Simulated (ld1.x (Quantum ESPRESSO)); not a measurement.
# Bromine: generating and testing a PAW potential

Task: generate the file, and judge it by its errors in other configurations, its logarithmic derivatives, its ghosts and its cutoff.

Program: ld1.x (Quantum ESPRESSO) 7.5. Reference atom: PBE, scalar-relativistic, spherical and spin-unpolarised. All values are calculated.

## Step 1: The design

The settings as typed:

- element: bromine (Br, Z = 35)
- type: PAW
- frozen core: [Ar]
- valence charge: 17
- reference configuration: 3d10 4s2 4p5
- partial waves: 4s (bound): rcut 1.05, rcutus 1.40 bohr; 4s channel at 2.65 Ry: rcut 1.05, rcutus 1.40 bohr; 4p (bound): rcut 1.05, rcutus 1.40 bohr; 4p channel at 1.05 Ry: rcut 1.05, rcutus 1.40 bohr; 3d (bound): rcut 0.70, rcutus 0.80 bohr; 3d channel at -3.35 Ry: rcut 0.70, rcutus 0.80 bohr
- local potential: all-electron potential smoothed inside 1.05 bohr (lloc = -2)
- core correction: Bessel-smoothed model core inside 0.50 bohr
- augmentation charge: PSQ, radius 0.55 bohr

The nodes and maxima of the atom's own shells, from an earlier all-electron run, set the scale for the radii.

All-electron outer shells of the reference configuration (PBE, scalar-relativistic, ld1.x):

```
shell  level (eV)  outermost node (bohr)  outermost maximum (bohr)
   3s     -238.08                   0.23                      0.48
   3p     -173.49                   0.21                      0.48
   3d      -66.72                      –                      0.43
   4s      -20.13                   0.67                      1.41
   4p       -7.86                   0.70                      1.66
```

## Step 2: Generation

Contents of Br.in:

```
 &input
   title='Br', zed=35., rel=1, dft='PBE', iswitch=3,
   config='[Ar] 3d10 4s2 4p5',
   nld=3, rlderiv=1.55, eminld=-7.0, emaxld=5.0, deld=0.02
 /
 &inputp
   pseudotype=3, lpaw=.true., tm=.true., lloc=-2, rcloc=1.05,
   nlcc=.true., new_core_ps=.true., rcore=0.50,
   which_augfun='PSQ', rmatch_augfun=0.55,
   file_pseudopw='Br.UPF', file_wfcaegen='ae.wfc', file_wfcncgen='nc.wfc', file_beta='beta', file_chi='chi', file_wfcusgen='us.wfc'
 /
6
4S  1  0   2.00   0.00  1.05  1.40  0.0
4S  1  0   0.00   2.65  1.05  1.40  0.0
4P  2  1   5.00   0.00  1.05  1.40  0.0
4P  2  1   0.00   1.05  1.05  1.40  0.0
3D  3  2  10.00   0.00  0.70  0.80  0.0
3D  3  2   0.00  -3.35  0.70  0.80  0.0
 &test
   configts(1)='3d10 4s2 4p5'
 /
```

Run with:

```bash
$ ld1.x < Br.in > Br.out
```

Output in Br.out (without the banner and most projector matrices):

```text
     Program LD1 v.7.5
     --------------------------- All-electron run ----------------------------

     Br
     scalar relativistic calculation

     atomic number is 35.00
     dft =PBE   lsd =0 sic =0 latt =0  beta=0.20 tr2=1.0E-14
     Exchange-correlation= PBE
                           (   1   4   3   4   0   0   0)
     mesh =1213 r(mesh) =  98.95369 a.u. xmin = -7.00 dx = 0.01250
     1 Ry =  13.60569312 eV, c = 137.03599908

     n l     nl                  e(Ry)          e(Ha)          e(eV)
     1 0     1S 1( 2.00)      -978.8645      -489.4322    -13318.1300
     2 0     2S 1( 2.00)      -127.3806       -63.6903     -1733.1013
     2 1     2P 1( 6.00)      -112.3470       -56.1735     -1528.5587
     3 0     3S 1( 2.00)       -17.4982        -8.7491      -238.0753
     3 1     3P 1( 6.00)       -12.7514        -6.3757      -173.4923
     3 2     3D 1(10.00)        -4.9037        -2.4519       -66.7184
     4 0     4S 1( 2.00)        -1.4798        -0.7399       -20.1342
     4 1     4P 1( 5.00)        -0.5777        -0.2888        -7.8596

     final scf error:  9.2E-15 reached in  38 iterations

     Etot =   -5212.829535 Ry,   -2606.414768 Ha,  -70924.158959 eV

     Ekin =    5325.613312 Ry,    2662.806656 Ha,   72458.660419 eV
     Encl =  -12569.667307 Ry,   -6284.833654 Ha, -171019.036043 eV
     Eh   =    2215.406330 Ry,    1107.703165 Ha,   30142.138670 eV
     Exc  =    -184.181870 Ry,     -92.090935 Ha,   -2505.922004 eV

     normalization and overlap integrals

     s(1S/1S) =  1.000000  <r> =   0.0427  <r2> =    0.0025  r(max) =   0.0279
     s(2S/2S) =  1.000000  <r> =   0.1895  <r2> =    0.0424  r(max) =   0.1584
     s(2P/2P) =  1.000000  <r> =   0.1654  <r2> =    0.0335  r(max) =   0.1280
     s(3S/3S) =  1.000000  <r> =   0.5514  <r2> =    0.3498  r(max) =   0.4817
     s(3P/3P) =  1.000000  <r> =   0.5641  <r2> =    0.3728  r(max) =   0.4817
     s(3D/3D) =  1.000000  <r> =   0.5904  <r2> =    0.4326  r(max) =   0.4305
     s(4S/4S) =  1.000000  <r> =   1.6749  <r2> =    3.2214  r(max) =   1.4115
     s(4P/4P) =  1.000000  <r> =   2.1055  <r2> =    5.2358  r(max) =   1.6606

     ------------------------ End of All-electron run ------------------------

     --------------------- Generating PAW atomic setup --------------------

      Generating local potential from pseudized AE potential:
      Matching radius rcloc =   1.0500
      Enforcing V''(0)=0 (lloc=-2)

      Local pseudo, rcloc= 1.046 Estimated cut-off energy=    28.85 Ry

      Computing core charge for nlcc:

       r > 0.50 : true rho core
      Core charge pseudized with two Bessel functions
      Integrated core pseudo-charge :   9.37
      Wfc-us  4S rcutus= 1.411  Estimated cut-off energy=    22.24 Ry
      Wfc-us  4S rcutus= 1.411  Estimated cut-off energy=    29.59 Ry
      Wfc-us  4P rcutus= 1.411  Estimated cut-off energy=    36.23 Ry
      Wfc-us  4P rcutus= 1.411  Estimated cut-off energy=    38.44 Ry
      Wfc-us  3D rcutus= 0.794  Estimated cut-off energy=   184.81 Ry
      Wfc-us  3D rcutus= 0.794  Estimated cut-off energy=   195.54 Ry

     Required augmentation: PSQ   radius:    0.550000

     Q pseudized with Bessel functions
     Expected ecutrho=    1299.8413 due to l1=  2   l2=  2

     Estimated PAW energy = -450.769617 Ryd

     The PAW screened D coefficients
     2.26436     2.38681     0.00000     0.00000     0.00000     0.00000
     2.38681     2.54011     0.00000     0.00000     0.00000     0.00000
     0.00000     0.00000     0.69970     0.85434     0.00000     0.00000
     0.00000     0.00000     0.85434     1.04084     0.00000     0.00000
     0.00000     0.00000     0.00000     0.00000   -12.85805    -7.22387
     0.00000     0.00000     0.00000     0.00000    -7.22387    -4.05642

     The PAW descreened D coefficients (US)
     1.66750     1.57958     0.00000     0.00000     0.00000     0.00000
     1.57958     1.51604     0.00000     0.00000     0.00000     0.00000
     0.00000     0.00000     0.81352     0.90372     0.00000     0.00000
     0.00000     0.00000     0.90372     0.94125     0.00000     0.00000
     0.00000     0.00000     0.00000     0.00000    -7.38307    -3.94051
     0.00000     0.00000     0.00000     0.00000    -3.94051    -2.08861

     ------------------- End of pseudopotential generation -------------------

     [... the all-electron block is printed once more ...]


     Computing logarithmic derivative in   1.55026
     Computing logarithmic derivative in   1.55026
     Computing the partial wave expansion
     R is outside the sphere for l=    0 j= 0.00
     R is outside the sphere for l=    0 j= 0.00
     R is outside the sphere for l=    1 j= 0.00
     R is outside the sphere for l=    1 j= 0.00
     R is outside the sphere for l=    2 j= 0.00
     R is outside the sphere for l=    2 j= 0.00

     ---------------------- Testing the pseudopotential ----------------------

     Br
     scalar relativistic calculation

     atomic number is 35.00   valence charge is 17.00
     dft = SLA  PW   PBX  PBC   lsd =0 sic =0 latt =0  beta=0.20 tr2=1.0E-14
     mesh =1213 r(mesh) =  98.95369 xmin = -7.00 dx = 0.01250

     n l     nl             e AE (Ry)        e PS (Ry)    De AE-PS (Ry)
     3 2     3D   1(10.00)       -4.90371       -4.90376        0.00005
     1 0     4S   1( 2.00)       -1.47984       -1.47985        0.00002
     2 1     4P   1( 5.00)       -0.57767       -0.57767        0.00000

     eps = 2.8E-16  iter =  6

     Etot =   -5212.829535 Ry,   -2606.414768 Ha,  -70924.158959 eV
     Etotps =  -450.769794 Ry,    -225.384897 Ha,   -6133.035486 eV

     Ekin =     473.757145 Ry,     236.878572 Ha,    6445.794327 eV
     Encl =   -1003.113102 Ry,    -501.556551 Ha,  -13648.049034 eV
     Ehrt =     262.767965 Ry,     131.383983 Ha,    3575.140296 eV
     Ecxc =    -184.181802 Ry,     -92.090901 Ha,   -2505.921075 eV
     (Ecc =     -25.468818 Ry,     -12.734409 Ha,    -346.520918 eV)

     ---------------------- End of pseudopotential test ----------------------
```

Run time: 1.9 s. Hardware: 1 thread of Neoverse-V1, shared host. This counts the later configuration tests of the new file too.

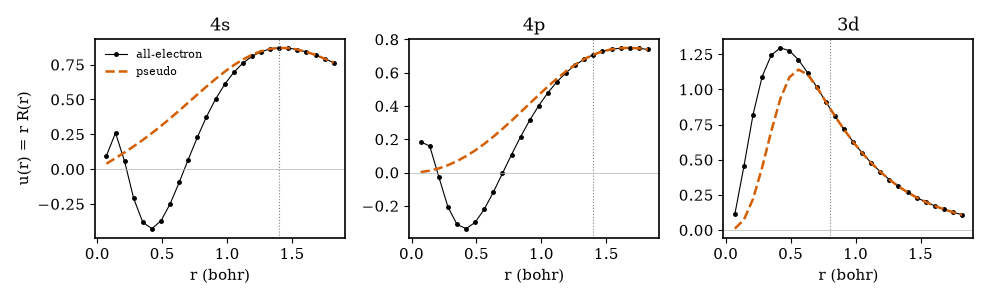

All-electron and pseudo partial waves (4s, 4p, 3d), with the matching radii dotted. The curves join 26 sampled radii, too few to resolve the innermost nodes.

## Step 3: Configuration tests

Contents of Br.test.in:

```
 &input
   title='Br', zed=35., rel=1, dft='PBE', iswitch=2,
   config='[Ar] 3d10 4s2 4p5'
 /
 &test
   file_pseudo='Br.UPF', nconf=8,
   configts(1)='3d10 4s2 4p5',
   configts(2)='3d10 4s2 4p4',
   configts(3)='3d10 4s2 4p3',
   configts(4)='3d10 4s2 4p2',
   configts(5)='3d10 4s2 4p5.3',
   configts(6)='3d10 4s2 4p4.5',
   configts(7)='3d9 4s2 4p6',
   configts(8)='3d9 4s2 4p5'
 /
```

Run with:

```bash
$ ld1.x < Br.test.in > Br.test.out
```

Br.test.out, the pseudopotential blocks, each with the warnings that came before it:

```text
     ---------------------- Testing the pseudopotential ----------------------

     Br
     scalar relativistic calculation

     atomic number is 35.00   valence charge is 17.00
     dft =SLA  PW   PBX  PBC   lsd =0 sic =0 latt =0  beta=0.20 tr2=1.0E-14
     mesh =1213 r(mesh) =  98.95369 xmin = -7.00 dx = 0.01250

     n l     nl             e AE (Ry)        e PS (Ry)    De AE-PS (Ry)
     3 2     3D   1(10.00)       -4.90371       -4.90376        0.00005
     1 0     4S   1( 2.00)       -1.47984       -1.47985        0.00002
     2 1     4P   1( 5.00)       -0.57767       -0.57767        0.00000

     eps = 1.7E-16  iter =  6

     Etot =   -5212.829535 Ry,   -2606.414768 Ha,  -70924.158959 eV
     Etotps =  -450.769794 Ry,    -225.384897 Ha,   -6133.035488 eV

     Ekin =     473.757145 Ry,     236.878572 Ha,    6445.794328 eV
     Encl =   -1003.113102 Ry,    -501.556551 Ha,  -13648.049036 eV
     Ehrt =     262.767965 Ry,     131.383983 Ha,    3575.140296 eV
     Ecxc =    -184.181802 Ry,     -92.090901 Ha,   -2505.921075 eV
     (Ecc =     -25.468818 Ry,     -12.734409 Ha,    -346.520918 eV)

     ---------------------- End of pseudopotential test ----------------------

     ---------------------- Testing the pseudopotential ----------------------

     Br
     [...]
     n l     nl             e AE (Ry)        e PS (Ry)    De AE-PS (Ry)
     3 2     3D   1(10.00)       -5.72681       -5.72732        0.00052
     1 0     4S   1( 2.00)       -2.23398       -2.23401        0.00003
     2 1     4P   1( 4.00)       -1.28406       -1.28407        0.00001

     eps = 2.6E-15  iter =  9

     Etot =   -5211.906836 Ry,   -2605.953418 Ha,  -70911.604995 eV
     Etotps =  -449.846928 Ry,    -224.923464 Ha,   -6120.479253 eV
     dEtot_ae =       0.922699 Ry
     dEtot_ps =       0.922866 Ry,   Delta E=      -0.000167 Ry

     [...]
     ---------------------- End of pseudopotential test ----------------------

     ---------------------- Testing the pseudopotential ----------------------

     Br
     [...]
     n l     nl             e AE (Ry)        e PS (Ry)    De AE-PS (Ry)
     3 2     3D   1(10.00)       -6.67274       -6.67463        0.00188
     1 0     4S   1( 2.00)       -3.07502       -3.07516        0.00013
     2 1     4P   1( 3.00)       -2.07453       -2.07459        0.00007

     eps = 5.6E-15  iter = 10

     Etot =   -5210.233974 Ry,   -2605.116987 Ha,  -70888.844544 eV
     Etotps =  -448.173756 Ry,    -224.086878 Ha,   -6097.714585 eV
     dEtot_ae =       2.595562 Ry
     dEtot_ps =       2.596038 Ry,   Delta E=      -0.000477 Ry

     [...]
     ---------------------- End of pseudopotential test ----------------------

     Warning: n=3, l=2 expected 0 nodes, found 1
     ---------------------- Testing the pseudopotential ----------------------

     Br
     [...]
     n l     nl             e AE (Ry)        e PS (Ry)    De AE-PS (Ry)
     3 2     3D   1(10.00)       -7.72172       -7.72630        0.00457
     1 0     4S   1( 2.00)       -3.98388       -3.98431        0.00043
     2 1     4P   1( 2.00)       -2.93163       -2.93191        0.00029

     eps = 3.8E-15  iter =  9

     Etot =   -5207.736308 Ry,   -2603.868154 Ha,  -70854.862071 eV
     Etotps =  -445.675506 Ry,    -222.837753 Ha,   -6063.724168 eV
     dEtot_ae =       5.093227 Ry
     dEtot_ps =       5.094288 Ry,   Delta E=      -0.001061 Ry

     [...]
     ---------------------- End of pseudopotential test ----------------------

     ---------------------- Testing the pseudopotential ----------------------

     Br
     [...]
     n l     nl             e AE (Ry)        e PS (Ry)    De AE-PS (Ry)
     3 2     3D   1(10.00)       -4.68571       -4.68574        0.00003
     1 0     4S   1( 2.00)       -1.27532       -1.27533        0.00002
     2 1     4P   1( 5.30)       -0.38640       -0.38640        0.00001

     eps = 3.0E-15  iter =  7

     Etot =   -5212.973845 Ry,   -2606.486922 Ha,  -70926.122387 eV
     Etotps =  -450.914133 Ry,    -225.457066 Ha,   -6134.999317 eV
     dEtot_ae =      -0.144309 Ry
     dEtot_ps =      -0.144339 Ry,   Delta E=       0.000029 Ry

     [...]
     ---------------------- End of pseudopotential test ----------------------

     ---------------------- Testing the pseudopotential ----------------------

     Br
     [...]
     n l     nl             e AE (Ry)        e PS (Ry)    De AE-PS (Ry)
     3 2     3D   1(10.00)       -5.29816       -5.29836        0.00019
     1 0     4S   1( 2.00)       -1.84438       -1.84440        0.00002
     2 1     4P   1( 4.50)       -0.91887       -0.91887        0.00000

     eps = 9.4E-15  iter =  8

     Etot =   -5212.456550 Ry,   -2606.228275 Ha,  -70919.084238 eV
     Etotps =  -450.396737 Ry,    -225.198369 Ha,   -6127.959792 eV
     dEtot_ae =       0.372985 Ry
     dEtot_ps =       0.373057 Ry,   Delta E=      -0.000072 Ry

     [...]
     ---------------------- End of pseudopotential test ----------------------
```

2 tests gave no usable energy difference (3d9 4s2 4p6; 3d9 4s2 4p5); the test run stopped with "negative rho".

Excitation and ionisation energies from 3d10 4s2 4p5, with the error of the potential. A star marks tests that logged a warning.

| valence configuration | charge | ΔE all-electron (eV) | error AE − PS (meV) |
| --- | --- | --- | --- |
| 3d10 4s2 4p4 | +1 | 12.554 | -2.3 |
| 3d10 4s2 4p3 | +2 | 35.314 | -6.5 |
| 3d10 4s2 4p2 * | +3 | 69.297 | -14 |
| 3d10 4s2 4p5.3 | -0.3 | -1.963 | +0.4 |
| 3d10 4s2 4p4.5 | +0.5 | 5.075 | -1.0 |

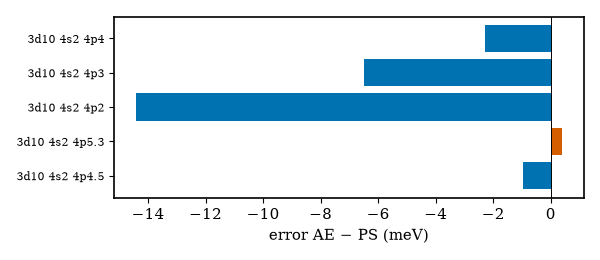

Error of the potential in each test configuration.

## Step 4: Does it scatter like the atom?

Taken from the files of the generation run. The phase is arctan(r·u′/u) with u = r·R, unwrapped, with energies in Ry. A pole is an energy at which the radial function vanishes at the test radius. The pseudo phase is shifted by a multiple of π to meet the all-electron one at the reference energy. Levels narrower than the energy grid can be missing from the poles. The last column is the largest difference on the grid between −1 and +1 Ry.

```tsv
channel	radius (bohr)	reference (Ry)	poles AE	poles PS	window around the reference with phases within 0.05 rad (Ry)	largest difference near zero (rad)
s	1.55	-1.48	4.37	4.36	the whole range	0.000
p	1.55	-0.58	none	none	the whole range	0.000
d	1.55	-4.90	-4.73	-4.73	the whole range	0.000
```

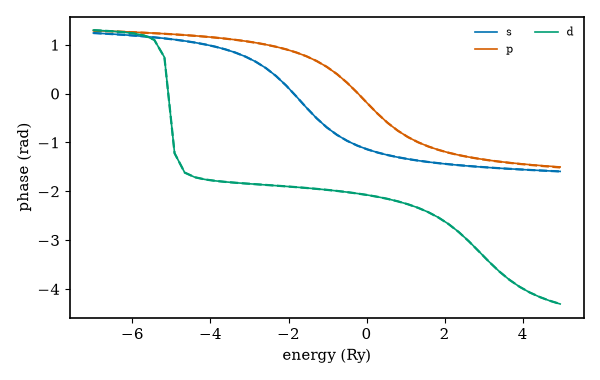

Phases by channel: all-electron solid, pseudo dashed.

## Step 5: Plane-wave convergence, by spherical Bessel functions

A separate test, outside the generator: the pseudo-atom's Hamiltonian at the reference potential is diagonalised in spherical Bessel functions j_l(qr) that vanish at 20 bohr, with q² up to the cutoff.

All-electron valence levels (Ry): 4s -1.4798, 4p -0.5777, 3d -4.9037. The lowest levels of each channel (Ry) by cutoff; the last column sums, over occupied levels, occupation times the distance from the level at 400 Ry. A positive value at high cutoff is not a bound level.

```csv
cutoff (Ry),s #1,p #1,d #1,f #1,Σ f·Δε (mRy)
8,-1.4234,-0.5678,0.0696,0.1178,49894.6
18,-1.4773,-0.5747,0.0601,0.1178,49657.5
35,-1.4794,-0.5775,-0.2947,0.1178,46091.0
55,-1.4798,-0.5777,-1.7140,0.1178,31897.6
90,-1.4798,-0.5777,-4.1329,0.1178,7707.5
140,-1.4799,-0.5777,-4.8731,0.1178,305.6
230,-1.4799,-0.5777,-4.9017,0.1178,19.7
260,-1.4799,-0.5777,-4.9029,0.1178,7.7
400,-1.4799,-0.5777,-4.9037,0.1178,0.0
```

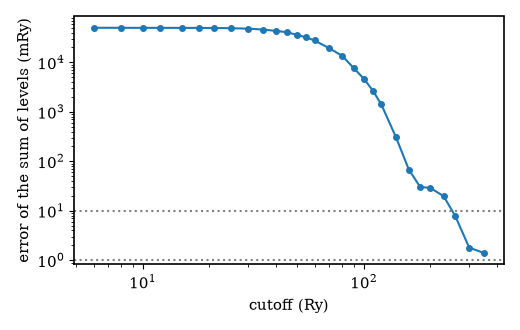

Occupation-weighted error of the valence levels against the cutoff; the dotted lines mark 10 and 1 mRy.

The sum stays within 10 mRy from 260 Ry and within 1 mRy only somewhere over 300 Ry. The sum leaves out empty levels, which can need more. Ghost test: no level below the all-electron spectrum of its channel (s, p, d, f tested).

## Step 6: Results

```
                                                quantity                                                                      value
               cutoffs for 10 and 1 mRy, occupied levels                                                     260 Ry and over 300 Ry
                                            bound ghosts                                                                 none found
                            largest test error (AE − PS)  -14 meV, for 3d10 4s2 4p2 (this test logged a warning) (2 tests unsolved)
largest phase difference near zero energy, channels read                                                                  0.000 rad
         lowest eigenvalue of the overlap (Bessel basis)                                                                  0.459 (s)
               density cutoff estimated by the generator                                                                    1300 Ry
```

**Reading.** The worst unpolarised test, 3d10 4s2 4p2, is off by 14 meV on 69.3 eV; by total energies transferability rates as good where solved. The test run broke off, so later configurations gave nothing; the verdict rests on few tests. It counts as very hard, with 260 Ry needed at the looser tolerance. The tighter tolerance needs over 300 Ry, and converged work needs a cutoff nearer that. The slowest occupied level is 3d: taken alone it needs 260 Ry to come within 1 mRy, against 25 Ry for 4s. No bound ghost shows below the valence levels. Near zero energy the phases of the channels with partial waves agree within 0.001 rad. These are tests on the free atom; a crystal test is still owed.
